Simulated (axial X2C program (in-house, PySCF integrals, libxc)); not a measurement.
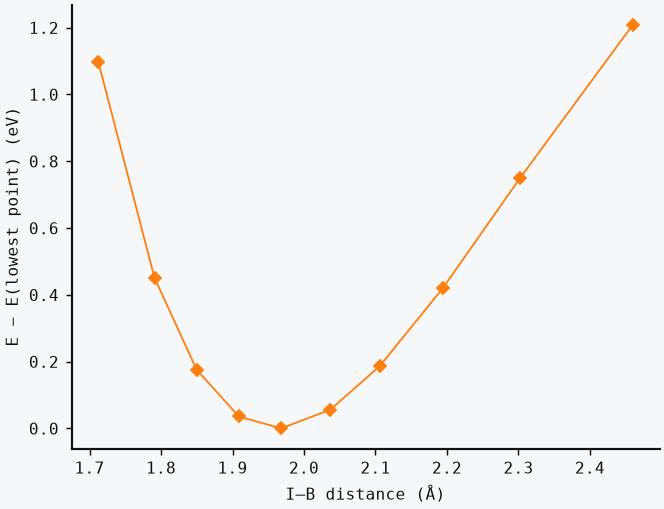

Energy at 10 bond lengths, for one set of occupations held fixed; the line joins the points. A polynomial of degree 6 through 9 points gives rₑ = 1.962 Å, ωₑ = 786.2 cm⁻¹, ωₑxₑ = 5.1 cm⁻¹ and Bₑ = 0.4321 cm⁻¹. The minimum lies 3.11 eV below I + B⁺, each computed as one determinant at the same level.

Run report: IB⁺, relativistic diatomic calculation

System: IB⁺, single determinant with Ω = 1/2.
Method: PBE0, two-component X2C with atomic mean-field Coulomb and Gaunt terms, I dyall-cv3z, B dyall-v3z (cores contracted) (axial X2C program (in-house, PySCF integrals, libxc)).

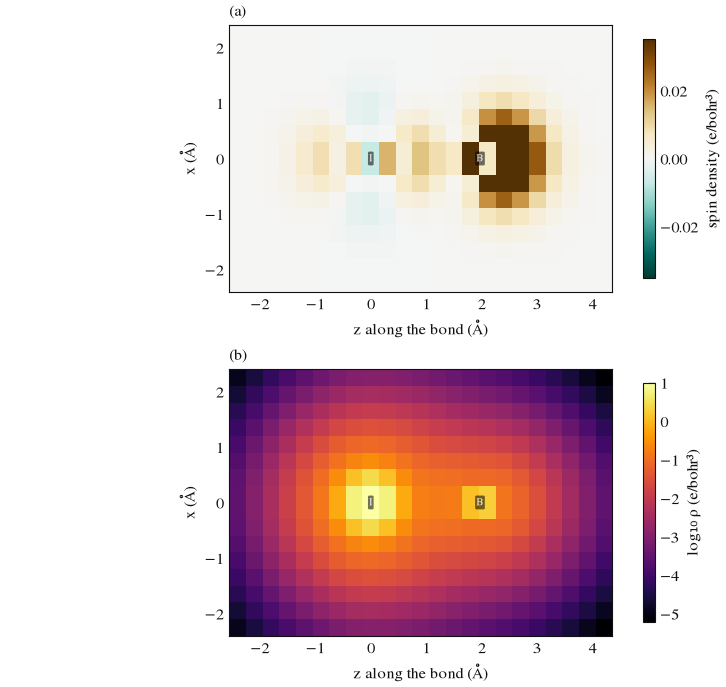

(a) spin density; (b) electron density on a logarithmic scale, in a plane that holds the axis, at 1.97 Å, on points 0.3 Å apart (one half computed, the other mirrored); the structure near the nuclei is finer than these points.

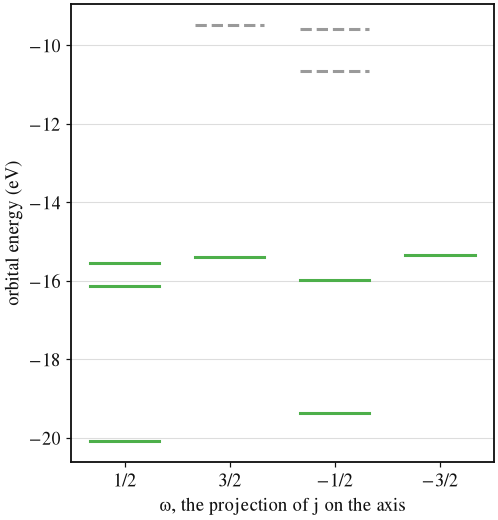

Orbital energies near the frontier at 1.97 Å, filled (solid) and empty (dashed). The highest filled spinor (−3/2; 77 % I p, 17 % B p) lies at −15.33 eV, the lowest empty one (−1/2; 41 % B s, 37 % B p) at −10.66 eV.

Input and output of the run follow.

Input file:
```
{"zs": [53, 5], "q": 1, "bas": ["dyall-cv3z", "dyall-v3z"], "levels": ["PBE0", "HF", "r2SCAN"], "cc": true, "r0": 2.18, "thr": -2.0, "nmax": 90, "npts": 10, "nst": 2, "ntry": 6}
```

The line is the task of a batch: nuclear charges, charge, bases, the levels to run, a first guess of the distance and further settings. This report covers PBE0 with spin-orbit coupling. The log is that of the reference distance 1.968 Å, started from orbitals converged before.

The run was one of a batch that the task file lists, launched with:
```bash
python <driver script> task.json out
```

Log:
```
two-component X2C + atomic mean field  PBE0
basis functions 166  fitting functions 894  grid points 5077
iter        total energy     max residual
   1      -7136.778911268     4.59e-06
   2      -7136.778911270     3.82e-06
converged
one-electron -9903.32623773  Coulomb 2886.11090978  exact exchange -45.94647542  xc functional -140.54483557  nuclear repulsion 71.25607769  atomic mean-field constant -4.32835002
```

The points of the curve:

| R (Å) | E (hartree) | dipole (D; origin at the first atom, positive when the second is positive) | highest filled (eV) | lowest empty (eV) |
| --- | --- | --- | --- | --- |
| 1.712 | −7136.738558 | 2.20 | −15.28 | −9.80 |
| 1.791 | −7136.762340 | 2.63 | −15.42 | −10.06 |
| 1.850 | −7136.772461 | 2.95 | −15.50 | −10.26 |
| 1.909 | −7136.777603 | 3.28 | −15.52 | −10.46 |
| 1.968 | −7136.778911 | 3.61 | −15.33 | −10.66 |
| 2.037 | −7136.776849 | 3.99 | −15.12 | −10.89 |
| 2.106 | −7136.772069 | 4.35 | −14.93 | −11.12 |
| 2.194 | −7136.763469 | 4.80 | −14.70 | −11.38 |
| 2.303 | −7136.751322 | 5.31 | −14.46 | −11.66 |
| 2.460 | −7136.734489 | 5.95 | −14.20 | −11.93 |

Summary:

| quantity | value |
| --- | --- |
| outcome | converged |
| bond length rₑ | 1.962 Å |
| ωₑ | 786.2 cm⁻¹ |
| energy at the minimum | −7136.77892 hartree |
| depth below the fragments | 3.11 eV |
| hardware | 1 thread of Arm Neoverse V1, 24 GiB of memory available, shared host |
| wall time | 5.1 s |
